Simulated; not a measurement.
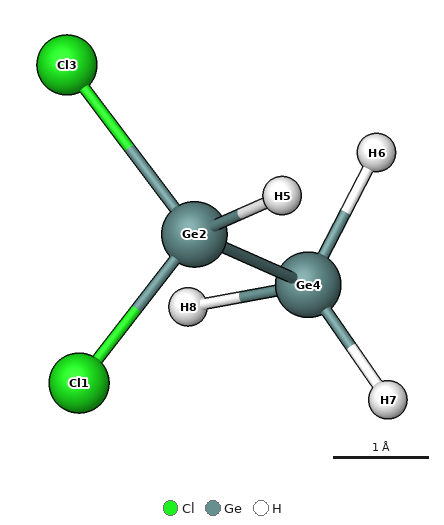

The structure (ball-and-stick view, seen at a tilt; atoms are numbered from 1 in the order of the input). Sticks mark near contacts. Bond lengths as drawn: Cl–Ge 2.04 to 2.28 Å, Ge–Ge 2.43 Å and Ge–H 1.54 to 1.57 Å.

**Two runs on Ge₂H₄Cl₂**

System: Ge₂H₄Cl₂.
Method of run 1: RKS PBE0-D4/def2-SVP.

Text and figures count atoms from 1; the logs count them from 0 in places.

Input, run 1:
```yaml
crystal:
  periodic: [false, false, false]
  atoms:
    - { symbol: Cl, position_ang: [1.172015, -2.227129, -0.779275] }
    - { symbol: Ge, position_ang: [1.045268, -0.441049, 0.201364] }
    - { symbol: Cl, position_ang: [0.941341, -0.892431, 2.435924] }
    - { symbol: Ge, position_ang: [-1.050469, 0.648369, -0.382605] }
    - { symbol: H, position_ang: [2.297557, 0.439966, -0.041176] }
    - { symbol: H, position_ang: [-0.886267, 1.878284, 0.585195] }
    - { symbol: H, position_ang: [-0.859074, 0.875821, -1.89303] }
    - { symbol: H, position_ang: [-1.977932, -0.504061, 0.102033] }
basis:
  gaussian: { orbitals: def2-SVP }
hamiltonian:
  xc: pbe0
  dispersion: d4
output:
  forces: true
```

Launched with:
```bash
dft run input.yaml --threads 1 --pin off --max-ram 2560MiB --backend cpu --events-out ev --progress --plain --runs-dir out
```

Hardware: 1 thread of AMD EPYC (Zen 5), 32 GiB of memory available, shared host.

Output (run 1):
```
Engine: dft, x86_64-unknown-linux-gnu
Functional definition: PBE0
  parameter a = 0.25
  parameter kappa = 0.804
  parameter beta = 0.06672455060314922
  exchange = (1 - a)*pbe_x(kappa = kappa, mu = beta*pi^2/3) + a*exact_x
  correlation = pbe_c(beta = beta)
1152 factors; integrals over basis functions are off by at most 1.3e-3 eV
mean field evaluation 1: about -138103.5854 eV, gradient 2.2e1 eV
mean field evaluation 2: about -138103.4030 eV, gradient 2.4e1 eV
mean field evaluation 4: about -138104.3223 eV, gradient 6.7e-1 eV
mean field evaluation 8: about -138104.3611 eV, gradient 6.9e-2 eV
mean field evaluation 16: about -138104.3611 eV, gradient 3.9e-5 eV
mean field -138104.36114565 eV, -5075.2416616044 hartree, gradient 3.9e-5 eV, S^2 0.000000; 0 other end points of the search recorded, 0 dependent functions left out
the calculation of the forces begins
reference -138104.36117264 eV, -5075.2416625965 hartree; 51, 51 occupied and 69, 69 virtual orbitals, 1152 factors
Total energy: -138104.56789433 eV, -5075.2492594784 hartree
Atom 0 at     1.172015    -2.227129    -0.779275 Å, force     0.350521    -2.219618    -1.164063 eV/Å
Atom 1 at     1.045268    -0.441049     0.201364 Å, force    -0.335067     2.205538     2.185800 eV/Å
Atom 2 at     0.941341    -0.892431     2.435924 Å, force     0.124602     0.272903    -1.287505 eV/Å
Atom 3 at    -1.050469     0.648369    -0.382605 Å, force     0.982921    -0.433715     0.945773 eV/Å
Atom 4 at     2.297557     0.439966    -0.041176 Å, force     0.078483    -0.314403     0.125531 eV/Å
Atom 5 at    -0.886267     1.878284     0.585195 Å, force    -0.561760    -0.308960    -0.613668 eV/Å
Atom 6 at    -0.859074     0.875821    -1.893030 Å, force    -0.448136     0.167726     0.140228 eV/Å
Atom 7 at    -1.977932    -0.504061     0.102033 Å, force    -0.191564     0.630529    -0.332096 eV/Å
Dipole moment:    -0.258419     0.416868    -0.459249 e Å
```

For run 2 the input was changed thus:
```diff
-    - { symbol: Cl, position_ang: [1.172015, -2.227129, -0.779275] }
-    - { symbol: Ge, position_ang: [1.045268, -0.441049, 0.201364] }
-    - { symbol: Cl, position_ang: [0.941341, -0.892431, 2.435924] }
-    - { symbol: Ge, position_ang: [-1.050469, 0.648369, -0.382605] }
-    - { symbol: H, position_ang: [2.297557, 0.439966, -0.041176] }
-    - { symbol: H, position_ang: [-0.886267, 1.878284, 0.585195] }
-    - { symbol: H, position_ang: [-0.859074, 0.875821, -1.89303] }
-    - { symbol: H, position_ang: [-1.977932, -0.504061, 0.102033] }
+    - { symbol: Cl, position_ang: [1.18161, -2.295011, -0.816071] }
+    - { symbol: Ge, position_ang: [1.03901, -0.414043, 0.249848] }
+    - { symbol: Cl, position_ang: [0.945346, -0.876286, 2.364649] }
+    - { symbol: Ge, position_ang: [-1.036404, 0.641625, -0.373659] }
+    - { symbol: H, position_ang: [2.414567, 0.243327, 0.058816] }
+    - { symbol: H, position_ang: [-1.364179, 1.990183, 0.327607] }
+    - { symbol: H, position_ang: [-1.20174, 1.011534, -1.874856] }
+    - { symbol: H, position_ang: [-2.315164, -0.19544, -0.095849] }
```

Predict how the results change.

With the same method and basis, run 2 lies 8.3 kcal/mol lower. The largest force goes from 3.123 to 1.480 eV/Å.

Output (run 2):
```
Engine: dft, x86_64-unknown-linux-gnu
Functional definition: PBE0
  parameter a = 0.25
  parameter kappa = 0.804
  parameter beta = 0.06672455060314922
  exchange = (1 - a)*pbe_x(kappa = kappa, mu = beta*pi^2/3) + a*exact_x
  correlation = pbe_c(beta = beta)
1152 factors; integrals over basis functions are off by at most 1.3e-3 eV
mean field evaluation 1: about -138103.7487 eV, gradient 2.3e1 eV
mean field evaluation 2: about -138103.2876 eV, gradient 2.8e1 eV
mean field evaluation 4: about -138104.6832 eV, gradient 5.7e-1 eV
mean field evaluation 8: about -138104.7257 eV, gradient 5.8e-2 eV
mean field evaluation 16: about -138104.7257 eV, gradient 3.1e-5 eV
mean field -138104.72573213 eV, -5075.2550599105 hartree, gradient 3.1e-5 eV, S^2 0.000000; 0 other end points of the search recorded, 0 dependent functions left out
the calculation of the forces begins
reference -138104.72575963 eV, -5075.2550609210 hartree; 51, 51 occupied and 69, 69 virtual orbitals, 1152 factors
Total energy: -138104.92627283 eV, -5075.2624296454 hartree
Atom 0 at     1.181610    -2.295011    -0.816071 Å, force    -0.094980     0.062565     0.014398 eV/Å
Atom 1 at     1.039010    -0.414043     0.249848 Å, force     0.226326    -0.289932     0.146920 eV/Å
Atom 2 at     0.945346    -0.876286     2.364649 Å, force    -0.088420     0.025649    -0.067768 eV/Å
Atom 3 at    -1.036404     0.641625    -0.373659 Å, force    -1.248210     0.687977    -0.397308 eV/Å
Atom 4 at     2.414567     0.243327     0.058816 Å, force    -0.149184     0.174799    -0.089161 eV/Å
Atom 5 at    -1.364179     1.990183     0.327607 Å, force     0.439097    -0.206515     0.144634 eV/Å
Atom 6 at    -1.201740     1.011534    -1.874856 Å, force     0.441780    -0.222081     0.110316 eV/Å
Atom 7 at    -2.315164    -0.195440    -0.095849 Å, force     0.473591    -0.232461     0.137969 eV/Å
Dipole moment:    -0.031642     0.395852    -0.179195 e Å
```

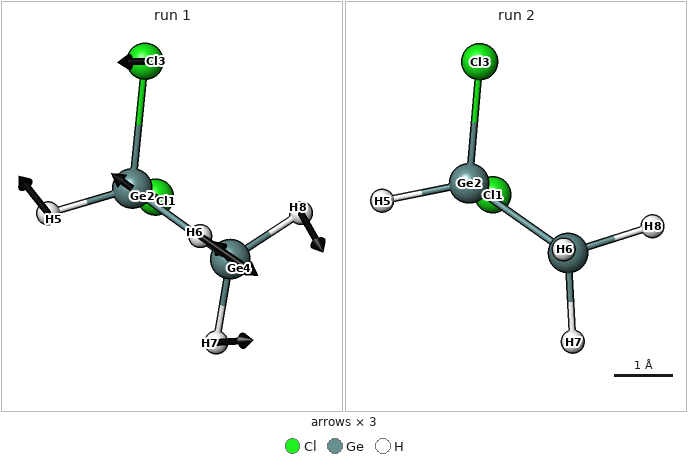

The two input geometries at one scale (ball-and-stick view, seen at a tilt). The black arrows on the first give the shifts of the atoms after the best rigid fit, magnified 3 times. The largest move after the best rigid fit is that of H6, 0.41 Å. Largest moves by element: H 0.41 Å, Cl 0.18 Å, Ge 0.16 Å. Among the contacts that change: Cl1–Ge2 2.042 → 2.167 Å, Ge2–Cl3 2.282 → 2.167 Å, Ge2–Ge4 2.433 → 2.411 Å, Ge4–H6 1.574 → 1.555 Å.

The two runs side by side:

```tsv
quantity	run 1	run 2
outcome	converged	converged
total energy (hartree)	−5075.249259	−5075.262430
largest force (eV/Å)	3.123	1.480
basis functions	120	120
wall time (shared host)	2.7 s	2.7 s
```
